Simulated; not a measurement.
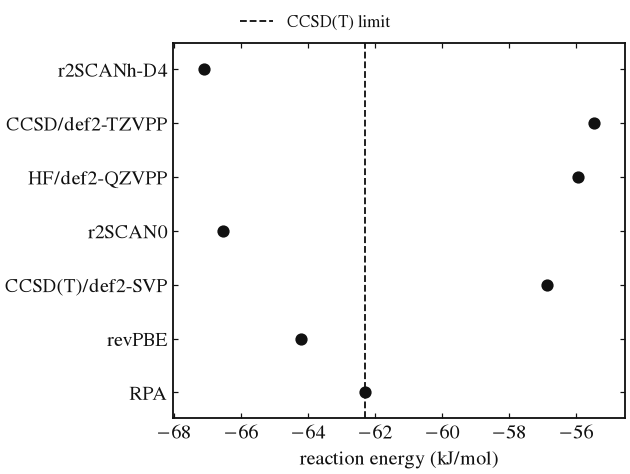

Electronic reaction energy of C₃H₈Cl₃NTi (CC[N](C)[Ti]([Cl])([Cl])[Cl]) + CH₇BSSi (BS[SiH2]C) → CH₅Cl₃SSiTi (C[SiH2][S][Ti]([Cl])([Cl])[Cl]) + C₃H₁₀BN (BN(C)CC) (SMILES in brackets) at several levels (functionals in def2-TZVPP unless a basis is named), isolated molecules at PBE0-D4 triple-zeta geometries, minima by their frequencies, no zero-point or thermal terms. The line is frozen-core CCSD(T) at the basis limit (MP2 extrapolated from triple and quadruple zeta, plus CCSD(T) less MP2 in a smaller set). RPA holds a correlation term that converges slowly with the basis, so part of the distance to the limit is basis error. No dispersion term is added to r2SCAN0 and revPBE. The distance of CCSD/def2-TZVPP and CCSD(T)/def2-SVP to the limit includes basis error.

Q: What range do the values span, the line included?

A: From −67.1 kJ/mol (r2SCANh-D4) to −55.5 kJ/mol (CCSD/def2-TZVPP).

Q: Give the values.

A:
| level | kJ/mol | less CCSD(T) limit |
| --- | --- | --- |
| r2SCANh-D4 | −67.1 | −4.8 |
| CCSD/def2-TZVPP | −55.5 | 6.8 |
| HF/def2-QZVPP | −55.9 | 6.4 |
| r2SCAN0 | −66.5 | −4.2 |
| CCSD(T)/def2-SVP | −56.9 | 5.4 |
| revPBE | −64.2 | −1.9 |
| RPA | −62.3 | 0.0 |
| CCSD(T) limit | −62.3 | 0.0 |

Caveats: no scalar relativity up to krypton; outer-core shells are correlated without core-valence functions, which makes the correlated values less sure; one conformer of each flexible molecule.
